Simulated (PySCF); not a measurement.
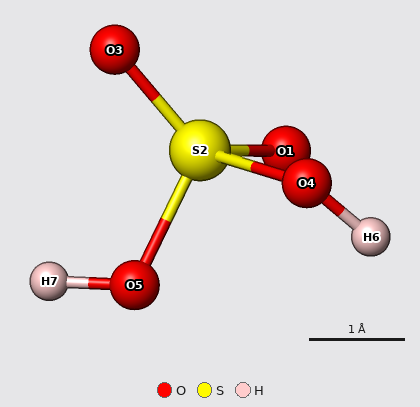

*The input geometry (ball-and-stick view, seen at a tilt; atoms are numbered from 1 in the order of the input).*

H2SO4: NMR shielding calculation

H2SO4, computed with GIAO B3LYP/pcSseg-1 NMR shielding, non-relativistic, gas phase (PySCF 2.14.0).

The geometry comes from this level: GFN2-xTB, MD frame at 1500 fs, 600 K. Figures and captions count atoms from 1; the log counts them from 0 in places.

## The input
```
{"job": {"kind": "nmr", "xc": "B3LYP", "basis": "pcSseg-1", "pop": false}, "charge": 0, "multiplicity": 1}
O     -0.402676     0.271915     0.156754
S      1.011771     0.163217     0.152762
O      1.798324     0.399425     1.303223
O      1.336267     1.174502    -1.217850
O      1.395949    -1.177168    -0.598608
H      0.690061     1.113183    -1.871986
H      1.805487    -1.783874    -0.044401
```

The first line tells a small driver script what to run in PySCF; the rest is the geometry in Å.

Hardware: 1 CPU thread, shared host.

Launched with:
```bash
OMP_NUM_THREADS=1 python <driver script> task.json out
```

## Log
```
coarse grid: 7208 points
cycle   1  E = -699.7395631697  dE =  1.726e+00  |g| = 1.426e+00  |ddm| = 2.842e+00
cycle   2  E = -699.0895151980  dE =  6.500e-01  |g| = 2.414e+00  |ddm| = 2.425e+00
cycle   3  E = -700.0737084244  dE = -9.842e-01  |g| = 2.688e-01  |ddm| = 1.679e+00
cycle   4  E = -700.0838381745  dE = -1.013e-02  |g| = 1.258e-01  |ddm| = 2.330e-01
cycle   5  E = -700.0863685921  dE = -2.530e-03  |g| = 2.832e-02  |ddm| = 8.002e-02
cycle   6  E = -700.0865163588  dE = -1.478e-04  |g| = 8.196e-03  |ddm| = 2.420e-02
cycle   7  E = -700.0865268070  dE = -1.045e-05  |g| = 2.555e-03  |ddm| = 5.851e-03
cycle   8  E = -700.0865279061  dE = -1.099e-06  |g| = 3.357e-04  |ddm| = 1.555e-03
final grid: 67328 points
cycle   9  E = -700.1618556145  dE = -1.583e-05  |g| = 2.654e-03  |ddm| = 8.537e-03
cycle  10  E = -700.1618538468  dE =  1.768e-06  |g| = 4.131e-03  |ddm| = 4.109e-03
cycle  11  E = -700.1618566728  dE = -2.826e-06  |g| = 5.364e-04  |ddm| = 2.800e-03
cycle  12  E = -700.1618567121  dE = -3.933e-08  |g| = 2.851e-04  |ddm| = 4.701e-04
cycle  13  E = -700.1618567257  dE = -1.363e-08  |g| = 3.421e-05  |ddm| = 1.681e-04
cycle  14  E = -700.1618567259  dE = -1.046e-10  |g| = 2.672e-05  |ddm| = 3.582e-05
```

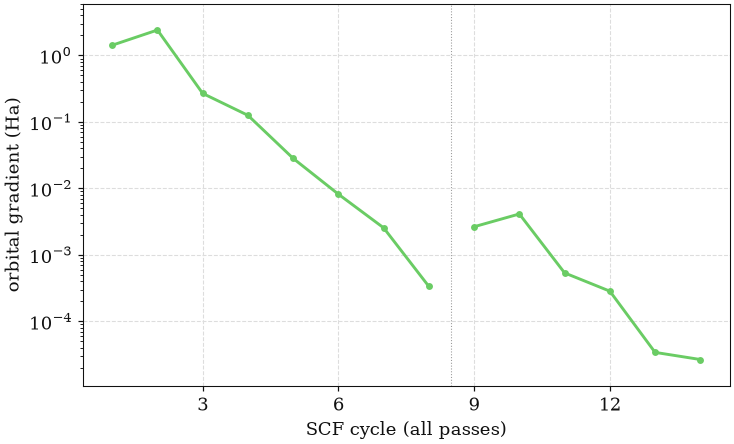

*Convergence of the self-consistent field: orbital gradient against the SCF cycle. The dotted line marks the change from a coarse to the final integration grid.*

The first 8 cycles use a coarse grid, the final grid takes over at cycle 9, and the field converges after 14 cycles in all.

```
converged SCF energy = -700.1618567259

GIAO shielding tensors (ppm)
atom      isotropic    diamagn.    paramagn.     s11        s22        s33       span
  0 O       64.360     403.096    -338.736     18.292     67.766    107.022     88.730
  1 S      168.409    1051.728    -883.318     19.790     66.931    418.507    398.717
  2 O       83.637     396.797    -313.159     20.343     90.945    139.624    119.281
  3 O       69.703     390.187    -320.484   -109.629      9.621    309.116    418.745
  4 O      138.704     392.163    -253.458     35.963     82.131    298.019    262.055
  5 H       26.732      34.160      -7.429     21.292     24.204     34.699     13.407
  6 H       27.832      32.238      -4.406     22.609     22.892     37.996     15.387
```

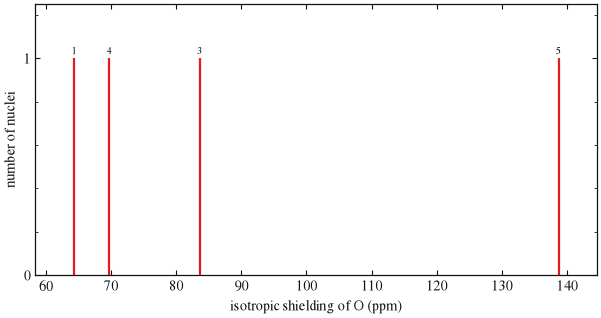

*Isotropic shieldings of the oxygen nuclei in this fixed geometry, labelled by atom number; shielding grows to the right, so chemical shift grows to the left.*

The least shielded is O1 (64.4 ppm), the most shielded O5 (138.7 ppm).

## Results in brief

```tsv
quantity	value
outcome	converged
total energy	−700.161857 hartree
HOMO	−8.97 eV
LUMO	−0.75 eV
dipole moment	2.72 D
isotropic shielding, O	64.4 to 138.7 ppm
isotropic shielding, S	168.4 ppm
isotropic shielding, H	26.7 to 27.8 ppm
wall time	4.5 s
peak memory	0.47 GiB
```

Hardware: one thread of Intel Xeon Platinum 8581C. The machine was shared with other jobs.
